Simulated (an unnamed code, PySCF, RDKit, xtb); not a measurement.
# SiN2H3BrF2: from the formula to a structure

Only the formula SiN2H3BrF2 is given. Aim: find the structure of lowest free energy at 298.15 K, then its properties.

Plan: many cheap relaxations first (GFN2-xTB), then density-functional screening, relaxation at PBE-D3(BJ)/def2-SVP, vibrations and a final energy. The numbers are computed, not measured.

7 further runs of the same task are left out: 7 set aside as unsound or not needed.

**1. Candidates**

All bonding patterns within simple valence rules are listed by program: one Lewis structure each, at most two rings and one unusual centre or charged pair. O–O, O–halogen and N–halogen bonds and N–N–N chains are not drawn. That gives 4 candidates.

| label | SMILES | spin |
| --- | --- | --- |
| c151 | NN[Si](F)(F)Br | singlet |
| c571 | [NH-][NH2+][Si](F)(F)Br | singlet |
| c772 | [NH3+][N-][Si](F)(F)Br | singlet |
| c940 | F[Si-]1(F)(Br)N[NH2+]1 | singlet |

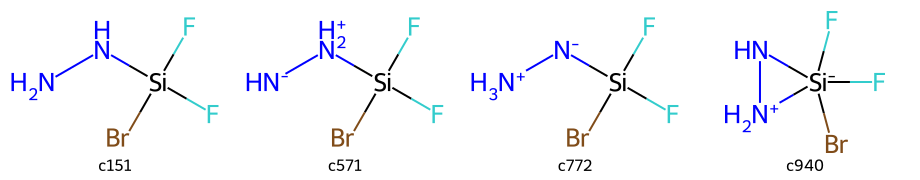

Structural formulas of the candidates.

Candidates are built by distance geometry, with a force field where one applies, in up to four conformers (letters a to d). 2 starts with atoms placed at random are added, to find patterns that the rules miss.

**2. Search with GFN2-xTB**

All 12 starts are relaxed the same way. One of them, c253 (atoms placed at random), in full:

start.xyz

```xyz
9
c253
Br     0.470590     1.535860     0.489670
F      0.036270    -0.543830    -0.743900
F      0.099270    -0.807360     1.127160
N     -1.421860     0.102310     0.251640
N     -2.067160    -1.251160     0.455300
Si    -1.406250     1.406620    -1.292740
H     -0.532060    -1.042090    -0.974770
H     -0.104560     1.179020    -1.028090
H     -0.809550     1.127800     1.306760
```

On the command line:

```console
xtb start.xyz --gfn 2 --opt
```

What it wrote, shortened:

```text
* xtb version 6.7.1
[...]
          :  # basis functions                  39          :
[...]
          :  # electrons                        38          :
[...]
          :  Hamiltonian                  GFN2-xTB          :
[...]
          :  net charge                          0          :
          :  unpaired electrons                  0          :
[...]
   *** convergence criteria satisfied after 32 iterations ***
[...]
   *** GEOMETRY OPTIMIZATION CONVERGED AFTER 77 ITERATIONS ***
[...]
   *** convergence criteria satisfied after 3 iterations ***
[...]
         ::                     SUMMARY                     ::
         :::::::::::::::::::::::::::::::::::::::::::::::::::::
         :: total energy             -22.580627703153 Eh    ::
         :: gradient norm              0.000524428442 Eh/a0 ::
         :: HOMO-LUMO gap              0.895363613896 eV    ::
         ::.................................................::
         :: SCC energy               -22.713543070807 Eh    ::
         :: -> isotropic ES            0.051415522377 Eh    ::
         :: -> anisotropic ES         -0.007356949162 Eh    ::
         :: -> anisotropic XC         -0.002465519380 Eh    ::
         :: -> dispersion             -0.005763154515 Eh    ::
         :: repulsion energy           0.132915367654 Eh    ::
         :: add. restraining           0.000000000000 Eh    ::
         :: total charge               0.000000000000 e     ::
         :::::::::::::::::::::::::::::::::::::::::::::::::::::
[...]
        19        2.0000           -0.3685035             -10.0275 (HOMO)
        20                         -0.3355995              -9.1321 (LUMO)
[...]
     #   Z          covCN         q      C6AA      α(0)
     1  35 Br       0.836    -0.265   192.233    22.354
     2   9 F        0.740    -0.440    14.042     4.426
     3   9 F        0.740    -0.410    13.649     4.363
     4   7 N        1.808    -0.015    22.237     6.986
     5   7 N        0.997    -0.094    22.656     6.839
     6  14 Si       2.585     0.410   179.319    29.389
     7   1 H        0.740     0.417     0.465     1.077
     8   1 H        0.923    -0.025     3.524     2.936
     9   1 H        0.742     0.422     0.457     1.067
[...]
     #   Z sym  total        # sym  WBO       # sym  WBO       # sym  WBO
 ---------------------------------------------------------------------------
     1  35 Br   1.249 --     6 Si   1.048
     2   9 F    0.812 --     7 H    0.786
     3   9 F    0.864 --     9 H    0.796
     4   7 N    3.538 --     5 N    2.423     6 Si   1.001
     5   7 N    2.933 --     4 N    2.423     6 Si   0.397
     6  14 Si   3.318 --     1 Br   1.048     4 N    1.001     8 H    0.859
                             5 N    0.397
     7   1 H    0.826 --     2 F    0.786
     8   1 H    0.999 --     6 Si   0.859
     9   1 H    0.822 --     3 F    0.796
 ---------------------------------------------------------------------------
[...]
molecular dipole:
                 x           y           z       tot (Debye)
 q only:       -0.351       0.822      -0.312
   full:       -0.278       0.939      -1.363       4.266
molecular quadrupole (traceless):
[...]
          | TOTAL ENERGY              -22.580627703153 Eh   |
          | GRADIENT NORM               0.000524428442 Eh/α |
          | HOMO-LUMO GAP               0.895363613896 eV   |
           -------------------------------------------------
[...]
```

**3. What the search left**

11 of the 12 relaxations converged; 4 ended on a minimum already found. 7 distinct structures remain:

| label | start | SMILES after | spin | energy (kcal/mol) | note |
| --- | --- | --- | --- | --- | --- |
| c151a | drawn | NN[Si](F)(F)Br | singlet | 0.0 |  |
| c151b | drawn | NN[Si](F)(F)Br | singlet | 0.4 |  |
| c151c | drawn | NN[Si](F)(F)Br | singlet | 1.3 |  |
| c940a | drawn | NN[Si](F)(F)Br | singlet | 1.4 | bonds changed |
| c772b | drawn | [NH3+][N-][Si](F)(F)Br | singlet | 29.1 |  |
| c772a | drawn | [NH3+][N-][Si](F)(F)Br | singlet | 32.9 |  |
| c253 | random | [FH].[FH].[N][N][SiH][Br] ‡ | singlet | 133.3 | fell apart |

‡ marks the bonded skeleton alone, with all bonds drawn single: no Lewis structure was assigned that passes a check against the bond lengths.

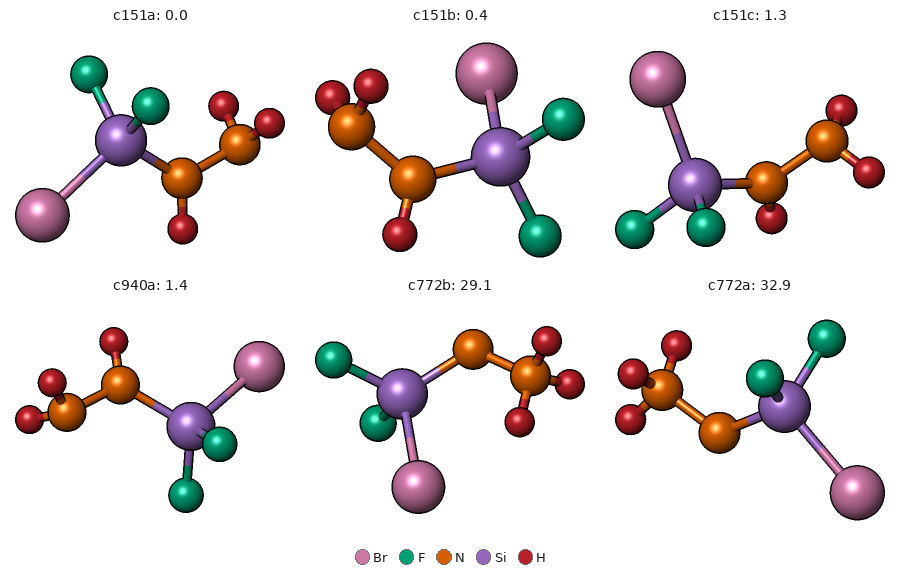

The 6 lowest minima that did not fall apart, with their GFN2-xTB energies in kcal/mol.

**4. Second filter: single points**

A choice of the minima (the low ones first, few conformers of a pattern, up to a cap) and the lowest that fell apart get a single point at r2SCAN-D4/def2-SVP on the tight-binding geometry, and one at HF/STO-3G for comparison. The lowest singlets are also tried as triplets at the same geometry (label ending in t). Within 25 kcal/mol but not screened, among others: c151c, c940a. The first, c151a:

input.yaml

```yaml
crystal:
  periodic: [false, false, false]
  atoms:
    - symbol: Br
      position_ang: [-0.474238, 4.372026, -0.865733]
    - symbol: F
      position_ang: [0.677361, 3.046254, 1.691761]
    - symbol: F
      position_ang: [1.697178, 2.189940, -0.358336]
    - symbol: N
      position_ang: [-0.689017, 0.086646, 0.629331]
    - symbol: N
      position_ang: [-0.855365, 1.397821, 0.111848]
    - symbol: Si
      position_ang: [0.280580, 2.648626, 0.202043]
    - symbol: H
      position_ang: [0.117943, -0.354801, 0.193558]
    - symbol: H
      position_ang: [-0.524754, 0.124342, 1.633365]
    - symbol: H
      position_ang: [-1.775694, 1.517027, -0.284074]
basis:
  gaussian:
    orbitals: def2-SVP
output: {orbitals: {seedname: orbitals}}
hamiltonian:
  xc: {name: r2SCAN}
  dispersion: d4
scf:
  lower_state_search: "off"
```

On the command line:

```console
dft run input.yaml --threads 2 --pin off --max-ram 4350MiB --events-out events.jsonl --progress --plain --runs-dir runs
```

What it wrote, shortened:

```text
Warning: RAYON_NUM_THREADS=2 ignored (pool sized by the plan → 2); use --threads N
Functional definition: r2SCAN
  name "r2SCAN"
[...]
1355 factors; their error is unknown
[...]
mean field -86368.58660458 eV, -3173.9870149878 hartree, gradient 4.2e-6 eV, S^2 0.000000; 0 other end points of the search recorded, 0 dependent functions left out
reference -86368.58661308 eV, -3173.9870153001 hartree; 42, 42 occupied and 79, 79 virtual orbitals, 1355 factors
Total energy: -86368.64429505 eV, -3173.9891350734 hartree
Checks for a lower state left out: stability, starts, cluster_reference, orbital_swaps, neighbouring_geometries, increment
```

It took 3.9 s on 2 threads of Intel Xeon Platinum 8375C at 2.90GHz (Ice Lake), shared host.

Relative energies in kcal/mol, each column from its lowest structure that stays in one piece:

| label | SMILES | spin | GFN2-xTB | HF/STO-3G | r2SCAN-D4/def2-SVP |
| --- | --- | --- | --- | --- | --- |
| c151a | NN[Si](F)(F)Br | singlet | 0.0 | 0.2 | 0.0 |
| c151b | NN[Si](F)(F)Br | singlet | 0.4 | 0.0 | 0.3 |
| c772b | [NH3+][N-][Si](F)(F)Br | singlet | 29.1 | 70.4 | 29.9 |
| c772a | [NH3+][N-][Si](F)(F)Br | singlet | 32.9 | 77.4 | 34.9 |
| c253 | [FH].[FH].[N][N][SiH][Br] ‡ | singlet | 133.3 | 117.2 | 113.8 |
| c772bt | [NH3+][N-][Si](F)(F)Br | triplet | – | – | 143.5 |
| c151at | NN[Si](F)(F)Br | triplet | – | – | 153.5 |

‡ marks the bonded skeleton alone, with all bonds drawn single: no Lewis structure was assigned that passes a check against the bond lengths.

**5. Refinement at PBE-D3(BJ)/def2-SVP**

3 candidates are relaxed at PBE-D3(BJ)/def2-SVP (chosen among the lowest in one piece). The first, c151a:

input.yaml

```yaml
crystal:
  periodic: [false, false, false]
  atoms:
    - {symbol: Br, position_ang: [-0.474238, 4.372026, -0.865733]}
    - {symbol: F, position_ang: [0.677361, 3.046254, 1.691761]}
    - {symbol: F, position_ang: [1.697178, 2.189940, -0.358336]}
    - {symbol: N, position_ang: [-0.689017, 0.086646, 0.629331]}
    - {symbol: N, position_ang: [-0.855365, 1.397821, 0.111848]}
    - {symbol: Si, position_ang: [0.280580, 2.648626, 0.202043]}
    - {symbol: H, position_ang: [0.117943, -0.354801, 0.193558]}
    - {symbol: H, position_ang: [-0.524754, 0.124342, 1.633365]}
    - {symbol: H, position_ang: [-1.775694, 1.517027, -0.284074]}
basis:
  gaussian: {orbitals: def2-SVP}
scf: {lower_state_search: off}
hamiltonian: {xc: {name: PBE}, dispersion: d3bj}
relax: {f_tol: 0.003}
```

On the command line:

```console
dft run input.yaml --threads 2 --pin off --max-ram 4350MiB --events-out events.jsonl --progress --plain --runs-dir runs
```

What it wrote, shortened:

```text
Warning: RAYON_NUM_THREADS=2 ignored (pool sized by the plan → 2); use --threads N
[...]
Functional definition: PBE
  name "PBE"
[...]
1355 factors; their error is unknown
[...]
mean field -86350.06324514 eV, -3173.3062940837 hartree, gradient 6.6e-6 eV, S^2 0.000000; 0 other end points of the search recorded, 0 dependent functions left out
[...]
reference -86350.06327853 eV, -3173.3062953110 hartree; 42, 42 occupied and 79, 79 virtual orbitals, 1355 factors
relax step   1: F+E_penalty+E_count = -86350.27745774 eV  Δ(F+E_penalty+E_count) = +0.000e0 eV  max|allowed force component| = 1.378e0 eV/Å  Δτ_max = 0.0000 Å  (19 SCF iters, accepted)
[...]
relax step   4: F+E_penalty+E_count = -86350.37106648 eV  Δ(F+E_penalty+E_count) = -9.931e-4 eV  max|allowed force component| = 4.343e-2 eV/Å  Δτ_max = 0.0109 Å  (20 SCF iters, accepted)
[...]
Atom 0 at    -0.484016     4.431950    -0.827162 Å, force    -0.000144    -0.000163     0.000067 eV/Å
Atom 1 at     0.668483     2.973554     1.735194 Å, force     0.000003    -0.000245     0.000033 eV/Å
Atom 2 at     1.704982     2.176626    -0.449790 Å, force    -0.001336    -0.000016     0.000680 eV/Å
Atom 3 at    -0.683080     0.099372     0.658040 Å, force     0.001040    -0.000231     0.000642 eV/Å
Atom 4 at    -0.876654     1.382899     0.098995 Å, force    -0.001395    -0.000306    -0.001478 eV/Å
Atom 5 at     0.280245     2.632642     0.191742 Å, force     0.002366     0.001244    -0.000325 eV/Å
Atom 6 at     0.148966    -0.345104     0.246028 Å, force    -0.000421     0.000052     0.000295 eV/Å
Atom 7 at    -0.528780     0.174378     1.673000 Å, force    -0.000014    -0.000324    -0.000138 eV/Å
Atom 8 at    -1.776151     1.501565    -0.372283 Å, force    -0.000098    -0.000011     0.000224 eV/Å
Dipole moment:    -0.195181    -0.252755    -0.000674 e Å
Checks for a lower state left out: stability, starts, cluster_reference, orbital_swaps, neighbouring_geometries, increment
```

Wall time 31 s (2 threads of Intel Xeon Platinum 8375C at 2.90GHz (Ice Lake), shared host).

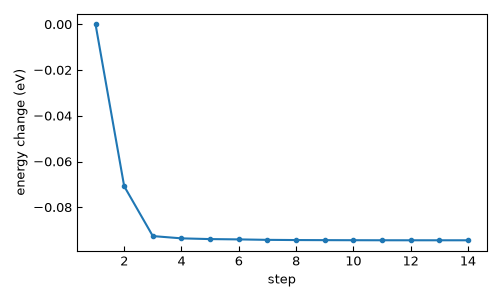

Energy along the run, all evaluated steps.

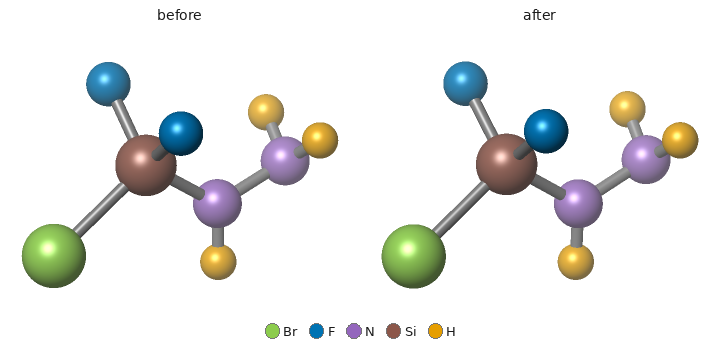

Before and after, at one scale.

After the run. Bond lengths: N4–N5 1.413 Å, Br1–Si6 2.204 Å, F2–Si6 1.628 Å, F3–Si6 1.628 Å, N5–Si6 1.706 Å, N4–H7 1.029 Å, N4–H8 1.029 Å, N5–H9 1.022 Å. Some angles: N4–N5–Si6 123.4°, Br1–Si6–F2 110.5°, Br1–Si6–F3 110.5°, Br1–Si6–N5 109.7°, F2–Si6–F3 102.9°, F2–Si6–N5 111.5°, F3–Si6–N5 111.5°, N4–N5–H9 114.1°, Si6–N5–H9 122.5°, N5–N4–H7 110.2°.

**6. The relaxed candidates**

| label | spin | r2SCAN-D4/def2-SVP (kcal/mol) | PBE-D3(BJ)/def2-SVP, relaxed (kcal/mol) | time |
| --- | --- | --- | --- | --- |
| c151a | singlet | 0.0 | 0.0 | 31 s |
| c151b | singlet | 0.3 | 0.2 | 30 s |
| c772b | singlet | 29.9 | 27.5 | 40 s |

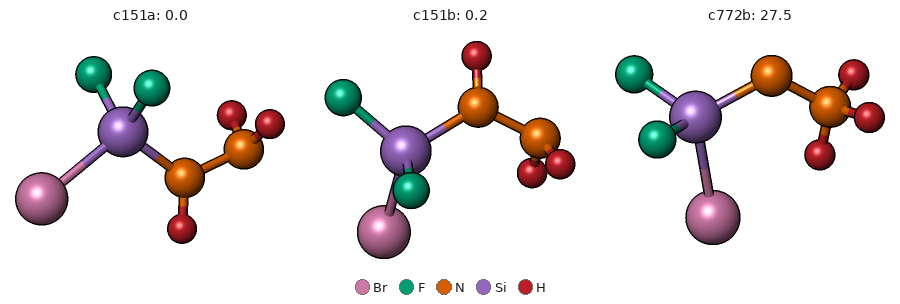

The relaxed structures, with energies at PBE-D3(BJ)/def2-SVP in kcal/mol.

**7. Vibrations and thermal terms**

The lowest few in one piece go on as finalists. Harmonic vibrations at PBE-D3(BJ)/def2-SVP test each finalist and give the zero-point energy and the thermal terms. The first, c151a:

input.yaml

```yaml
crystal:
  periodic: [false, false, false]
  atoms:
    - {symbol: Br, position_ang: [-0.484016, 4.431950, -0.827162]}
    - {symbol: F, position_ang: [0.668483, 2.973554, 1.735194]}
    - {symbol: F, position_ang: [1.704982, 2.176626, -0.449790]}
    - {symbol: "N", position_ang: [-0.683080, 0.099372, 0.658040]}
    - {symbol: N, position_ang: [-0.876654, 1.382899, 0.098995]}
    - {symbol: Si, position_ang: [0.280245, 2.632642, 0.191742]}
    - {symbol: H, position_ang: [0.148966, -0.345104, 0.246028]}
    - {symbol: H, position_ang: [-0.528780, 0.174378, 1.673000]}
    - {symbol: H, position_ang: [-1.776151, 1.501565, -0.372283]}
basis:
  gaussian:
    orbitals: def2-SVP
scf:
  lower_state_search: off
hamiltonian:
  xc: {name: PBE}
  dispersion: d3bj
phonons: {}
```

On the command line:

```console
dft run input.yaml --threads 2 --pin off --max-ram 4350MiB --events-out events.jsonl --progress --plain --runs-dir runs
```

What it wrote, shortened:

```text
Warning: RAYON_NUM_THREADS=2 ignored (pool sized by the plan → 2); use --threads N
[... 2 set-up lines as earlier in the session ...]
[...]
1355 factors; their error is unknown
[...]
mean field -86350.15899566 eV, -3173.3098128505 hartree, gradient 2.1e-6 eV, S^2 0.000000; 0 other end points of the search recorded, 0 dependent functions left out
[...]
reference -86350.15902915 eV, -3173.3098140812 hartree; 42, 42 occupied and 79, 79 virtual orbitals, 1355 factors
[...]
1355 factors; their error is unknown
mean field -86350.15897859 eV, -3173.3098122231 hartree, gradient 2.0e-6 eV, S^2 0.000000; 0 other end points of the search recorded, 0 dependent functions left out
[...]
reference -86350.15901207 eV, -3173.3098134538 hartree; 42, 42 occupied and 79, 79 virtual orbitals, 1355 factors
[...]
1355 factors; their error is unknown
[...]
Atom 2 at     1.704982     2.176626    -0.449790 Å, force    -0.001327    -0.000025     0.000706 eV/Å
Atom 3 at    -0.683080     0.099372     0.658040 Å, force     0.001064    -0.000337     0.000674 eV/Å
Atom 4 at    -0.876654     1.382899     0.098995 Å, force    -0.001450    -0.000259    -0.001572 eV/Å
Atom 5 at     0.280245     2.632642     0.191742 Å, force     0.002334     0.001311    -0.000158 eV/Å
Atom 6 at     0.148966    -0.345104     0.246028 Å, force    -0.000463     0.000089     0.000307 eV/Å
Atom 7 at    -0.528780     0.174378     1.673000 Å, force     0.000025    -0.000331    -0.000139 eV/Å
Atom 8 at    -1.776151     1.501565    -0.372283 Å, force    -0.000078    -0.000010     0.000223 eV/Å
Dipole moment:    -0.195180    -0.252756    -0.000674 e Å
Vibrations: 43.86 107.12 166.00 207.36 213.05 276.47 301.15 339.38 489.27 532.50 748.89 844.18 915.21 931.37 1183.14 1277.29 1339.83 1610.33 3372.17 3457.00 3510.14 cm⁻¹, zero-point energy 1.355502 eV
Checks for a lower state left out: stability, starts, cluster_reference, orbital_swaps, neighbouring_geometries, increment
```

It took 93 s on 2 threads of Intel Xeon Platinum 8375C at 2.90GHz (Ice Lake), shared host.

**8. Zero-point energy and free-energy terms**

At 298.15 K and 1 atm, ideal gas, rigid rotor and harmonic oscillator:

| label | SMILES | spin | point group | lowest mode (cm⁻¹) | zero-point (kcal/mol) | G − E (kcal/mol) |
| --- | --- | --- | --- | --- | --- | --- |
| c151a | NN[Si](F)(F)Br | singlet | Cs | 44 | 31.3 | 9.6 |
| c151b | NN[Si](F)(F)Br | singlet | C1 | 48 | 31.3 | 9.3 |
| c772b | [NH3+][N-][Si](F)(F)Br | singlet | Cs | 10 | 31.5 | 9.3 |

Chiral structures get −RT ln 2 for their mirror image.

**9. Energies at the top level**

Single points at CCSD(T)/def2-SVP + MP2/def2-TZVPP - MP2/def2-SVP on the refined geometries decide the order.

c151a, CCSD(T)/def2-SVP:

input.yaml

```yaml
basis:
  gaussian: {orbitals: def2-SVP}
crystal:
  periodic: [false, false, false]
  atoms:
    - {symbol: Br, position_ang: [-0.484016, 4.431950, -0.827162]}
    - {symbol: F, position_ang: [0.668483, 2.973554, 1.735194]}
    - {symbol: F, position_ang: [1.704982, 2.176626, -0.449790]}
    - {symbol: N, position_ang: [-0.683080, 0.099372, 0.658040]}
    - {symbol: N, position_ang: [-0.876654, 1.382899, 0.098995]}
    - {symbol: Si, position_ang: [0.280245, 2.632642, 0.191742]}
    - {symbol: H, position_ang: [0.148966, -0.345104, 0.246028]}
    - {symbol: H, position_ang: [-0.528780, 0.174378, 1.673000]}
    - {symbol: H, position_ang: [-1.776151, 1.501565, -0.372283]}
magnetization: {spin_polarized: false, initial_magnetization: 0}
correlation: {method: ccsd_t, frozen_orbitals: {H: 0, Br: 9, Si: 5, "N": 1, F: 1}}
```

On the command line:

```console
dft run input.yaml --threads 2 --pin off --max-ram 4350MiB --events-out events.jsonl --progress --plain --runs-dir runs
```

What it wrote, shortened:

```text
Warning: RAYON_NUM_THREADS=2 ignored (pool sized by the plan → 2); use --threads N
Functional definition: HF
  name "HF"
[...]
1166 factors; integrals over basis functions are off by at most 1.2e-3 eV
[...]
mean field -86270.54002458 eV, -3170.3838696311 hartree, gradient 7.4e-7 eV, S^2 0.000000; 0 other end points of the search recorded, 0 dependent functions left out
18 core orbitals not correlated: weight in the atoms' cores, before any rotation towards them, 1.000 or more for the frozen orbitals, at most 0.000 for the correlated occupied ones
reference -86270.54002458 eV, -3170.3838696311 hartree; 24, 24 occupied and 79, 79 virtual orbitals, 1166 factors
second order -27.93524585 eV of doubles, -0.00000000 eV of singles
cycle   1  -27.94210246 eV  change   -6.9e-3 eV  update   1.0e-1
[...]
cycle   9  -28.60971745 eV  change   -2.0e-5 eV  update   2.3e-5
perturbative correction -0.61277064 eV, -0.0225189056 hartree
Total energy: -86299.76251267 eV, -3171.4577762607 hartree
```

Wall time 22 s (2 threads of Intel Xeon Platinum 8375C at 2.90GHz (Ice Lake), shared host); peak memory 0.71 GiB.

**10. c151a at MP2/def2-TZVPP**

input.yaml

```yaml
crystal:
  periodic: [false, false, false]
  atoms:
    - symbol: Br
      position_ang: [-0.484016, 4.431950, -0.827162]
    - symbol: F
      position_ang: [0.668483, 2.973554, 1.735194]
    - symbol: F
      position_ang: [1.704982, 2.176626, -0.449790]
    - symbol: N
      position_ang: [-0.683080, 0.099372, 0.658040]
    - symbol: "N"
      position_ang: [-0.876654, 1.382899, 0.098995]
    - symbol: Si
      position_ang: [0.280245, 2.632642, 0.191742]
    - symbol: H
      position_ang: [0.148966, -0.345104, 0.246028]
    - symbol: H
      position_ang: [-0.528780, 0.174378, 1.673000]
    - symbol: H
      position_ang: [-1.776151, 1.501565, -0.372283]
basis:
  gaussian: {orbitals: def2-TZVPP}
correlation: {method: mp2, frozen_orbitals: {H: 0, Br: 9, Si: 5, "N": 1, F: 1}}
```

On the command line:

```console
dft run input.yaml --threads 2 --pin off --max-ram 4350MiB --events-out events.jsonl --progress --plain --runs-dir runs
```

What it wrote:

```text
Warning: RAYON_NUM_THREADS=2 ignored (pool sized by the plan → 2); use --threads N
[... 2 set-up lines as earlier in the session ...]
  exchange = exact_x
  correlation = 0
1615 factors; integrals over basis functions are off by at most 1.1e-3 eV
mean field evaluation 1: about -86288.8089 eV, gradient 4.5e1 eV
mean field evaluation 2: about -86289.0892 eV, gradient 4.6e1 eV
mean field evaluation 4: about -86292.8614 eV, gradient 3.3e0 eV
mean field evaluation 8: about -86292.9180 eV, gradient 2.9e-1 eV
mean field -86292.91828612 eV, -3171.2062555741 hartree, gradient 4.5e-6 eV, S^2 0.000000; 0 other end points of the search recorded, 0 dependent functions left out
18 core orbitals not correlated: weight in the atoms' cores, before any rotation towards them, 1.000 or more for the frozen orbitals, at most 0.000 for the correlated occupied ones
reference -86292.91828612 eV, -3171.2062555741 hartree; 24, 24 occupied and 214, 214 virtual orbitals, 1615 factors
second order -35.59000518 eV of doubles, -0.00000000 eV of singles
Total energy: -86328.50829130 eV, -3172.5141641407 hartree
```

Run time: 8.7 s. Hardware: 2 threads of Intel Xeon Platinum 8375C at 2.90GHz (Ice Lake), shared host; peak memory 0.72 GiB.

(Continued in part 2 of 2.)
